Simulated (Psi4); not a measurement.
# LiBr (SMILES [Li][Br]) at wB97X/aug-cc-pVTZ

What is the energy change on altering one bond length of LiBr at wB97X/aug-cc-pVTZ? 

The calculation is run with Psi4 1.11.

3 further runs of the same task are left out: 2 that didn't finish, 1 set aside as unsound or not needed.

**1. The molecule**

The species is LiBr (2 atoms), meant as a singlet with charge 0. SMILES: `[Li][Br]`. The shape is that of a PBE0-D4/def2-TZVP optimisation.

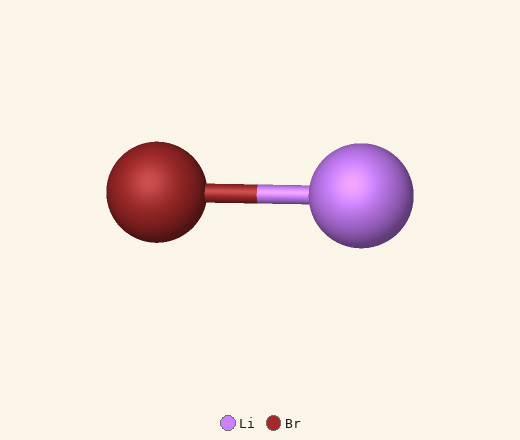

Viewed from a chosen angle; lithium purple, bromine red.

**2. A single-point energy at wB97X/aug-cc-pVTZ**

Contents of brli.xyz:

```xyz
2
BrLi
Li    -0.910300     0.277700    -0.476100
Br     0.939700    -0.337900     0.480100
```

Contents of job.py:

```python
import psi4

psi4.set_memory('1600 MB')
psi4.set_num_threads(1)
psi4.core.set_output_file('output.dat', False)

with open('brli.xyz') as f:
    atoms = ''.join(f.readlines()[2:])
m = psi4.geometry('0 1\n' + atoms + 'symmetry c1')

psi4.set_options({
    'basis': 'aug-cc-pVTZ',
    'puream': True,
    'e_convergence': 1e-09,
    'd_convergence': 1e-08,
    'scf_type': 'pk',
    'dft_radial_points': 99,
    'dft_spherical_points': 590,
})

energy_value, wavefunction = psi4.energy("WB97X", return_wfn=True)
psi4.oeprop(wavefunction, "WIBERG_LOWDIN_INDICES", "MAYER_INDICES", "MULLIKEN_CHARGES", title="WB97X")
print(f'WB97X energy: {energy_value:.10f} Eh')
```

Run with:

```bash
$ python job.py
```

output.dat:

```text
[...]
  Running in c1 symmetry.
[...]
  Nuclear repulsion =   25.586658977601278
[...]
  Multiplicity = 1
[...]
  Nalpha       = 19
  Nbeta        = 19
[...]
    Number of basis functions: 105
[...]
   @RKS iter   1: -2581.49504724424742   -1.54162e+00   1.17289e-02 DIIS/ADIIS
[...]
   @RKS iter   9: -2581.82831963755962   -3.91083e-11   5.86906e-09 DIIS
[...]
    Orbital Energies [Eh]
    ---------------------
    Doubly Occupied:
       1A   -482.551030     2A    -62.428393     3A    -56.242907
       4A    -56.242695     5A    -56.242695     6A     -8.702829
       7A     -6.527939     8A     -6.527082     9A     -6.527082
      10A     -2.654661    11A     -2.654283    12A     -2.654283
      13A     -2.653605    14A     -2.653605    15A     -2.146994
      16A     -0.804352    17A     -0.360537    18A     -0.334932
      19A     -0.334932
[...]
  @RKS Final Energy: -2581.82831963755962
   => Energetics <=
    Nuclear Repulsion Energy =             25.5866589776012781
    One-Electron Energy =               -3646.1305899141239024
    Two-Electron Energy =                1112.3718751385595169
    DFT Exchange-Correlation Energy =     -73.6562638395966616
    Empirical Dispersion Energy =           0.0000000000000000
    VV10 Nonlocal Energy =                  0.0000000000000000
    Total Energy =                      -2581.8283196375596162
[...]
 Multipole Moments:
 ------------------------------------------------------------------------------------
     Multipole            Electronic (a.u.)      Nuclear  (a.u.)        Total (a.u.)
 ------------------------------------------------------------------------------------
 L = 1.  Multiply by 2.5417464519 to convert [e a0] to [Debye]
 Dipole X            :          0.0000000            0.0000000            0.0000000
 Dipole Y            :         -0.0000000           -0.0000000           -0.0000000
 Dipole Z            :         -3.2988521            0.4204783           -2.8783738
 Magnitude           :                                                    2.8783738
[...]
  Mulliken Charges: (a.u.)
   Center  Symbol    Alpha    Beta     Spin     Total
       1    LI     1.29758  1.29758  0.00000  0.40484
       2    BR    17.70242 17.70242  0.00000 -0.40484
   Total alpha = 19.00000, Total beta = 19.00000, Total charge = -0.00000
  Mayer Bond Indices:
[...]
```

Standard output:

```text
WB97X energy: -2581.8283196376 Eh
```

Run time: 92 s. Hardware: 1 thread of Intel Xeon Platinum 8259CL at 2.50GHz (Skylake/Cascade Lake), shared host; peak memory 1.6 GiB.

**3. The distorted shape: energy and forces at wB97X/aug-cc-pVTZ**

Contents of brli.in:

```
memory 1.6 GB

molecule mol {
  Li
  Br 1 R2

  R2 = 3.2574
  units angstrom
  symmetry c1
}

set globals {
  basis aug-cc-pVTZ
  puream true
  e_convergence 1e-09
  d_convergence 1e-08
  scf_type pk
  dft_radial_points 99
  dft_spherical_points 590
}

e, wfn = gradient("wb97x", return_wfn=True)
oeprop(wfn, "MULLIKEN_CHARGES", "DIPOLE", "MAYER_INDICES")
```

Run with:

```bash
$ psi4 brli.in brli.out -n 1
```

brli.out:

```text
[...]
  Running in c1 symmetry.
[...]
  Nuclear repulsion =   17.057655529056920
[...]
  Multiplicity = 1
[...]
  Nalpha       = 19
  Nbeta        = 19
[...]
    Number of basis functions: 105
[...]
   @RKS iter   1: -2581.42598563301863   -1.53709e+00   1.16405e-02 ADIIS/DIIS
[...]
   @RKS iter  11: -2581.77817182704803   -1.04592e-11   4.25541e-09 DIIS
[...]
    Orbital Energies [Eh]
    ---------------------
    Doubly Occupied:
       1A   -482.514044     2A    -62.390963     3A    -56.206020
       4A    -56.205071     5A    -56.205071     6A     -8.664914
       7A     -6.491349     8A     -6.488425     9A     -6.488425
      10A     -2.617565    11A     -2.616807    12A     -2.616807
      13A     -2.614528    14A     -2.614526    15A     -2.243851
      16A     -0.755532    17A     -0.302019    18A     -0.289610
      19A     -0.289610
[...]
  @RKS Final Energy: -2581.77817182704803
   => Energetics <=
    Nuclear Repulsion Energy =             17.0576555290569196
    One-Electron Energy =               -3630.2513876236880606
    Two-Electron Energy =                1105.0317848698584839
    DFT Exchange-Correlation Energy =     -73.6162246022751958
    Empirical Dispersion Energy =           0.0000000000000000
    VV10 Nonlocal Energy =                  0.0000000000000000
    Total Energy =                      -2581.7781718270480269
[...]
  -Total Gradient:
     Atom            X                  Y                   Z
    ------   -----------------  -----------------  -----------------
       1       -0.000000000000    -0.000000000000    -0.028679878817
       2        0.000000000001    -0.000000000001     0.028669840948
[...]
 Multipole Moments:
 ------------------------------------------------------------------------------------
     Multipole            Electronic (a.u.)      Nuclear  (a.u.)        Total (a.u.)
 ------------------------------------------------------------------------------------
 L = 1.  Multiply by 2.5417464519 to convert [e a0] to [Debye]
 Dipole X            :         -0.0000000            0.0000000           -0.0000000
 Dipole Y            :         -0.0000000            0.0000000           -0.0000000
 Dipole Z            :         -5.5238596            0.6307218           -4.8931378
 Magnitude           :                                                    4.8931378
[...]
  Mulliken Charges: (a.u.)
   Center  Symbol    Alpha    Beta     Spin     Total
       1    LI     1.11200  1.11200  0.00000  0.77599
       2    BR    17.88800 17.88800  0.00000 -0.77599
   Total alpha = 19.00000, Total beta = 19.00000, Total charge = -0.00000
  Mayer Bond Indices:
[...]
```

Wall time 5.2 min (1 thread of Intel Xeon Platinum 8259CL at 2.50GHz (Skylake/Cascade Lake), shared host); peak memory 1.5 GiB.

**4. What came out**

At wB97X/aug-cc-pVTZ:

```
                                                           quantity           value
                                          first shape: total energy  -2581.82832 Eh
                                         first shape: dipole moment          7.32 D
                                           first shape: HOMO energy        -9.11 eV
                                           first shape: LUMO energy        -0.24 eV
                                         first shape: HOMO–LUMO gap         8.87 eV
                                      distorted shape: total energy  -2581.77817 Eh
                                     distorted shape: dipole moment         12.44 D
                                       distorted shape: HOMO energy        -7.88 eV
                                       distorted shape: LUMO energy        -1.02 eV
                                     distorted shape: HOMO–LUMO gap         6.86 eV
                          distorted shape: largest force on an atom      1.475 eV/Å
energy change with the Li1–Br2 bond stretched from 2.172 to 3.257 Å        1.365 eV
```

What this shows: With the Li1–Br2 bond stretched from 2.172 to 3.257 Å the energy rises by 1.36 eV (31 kcal/mol). The first shape isn't relaxed at this level, so the change isn't measured from a minimum.
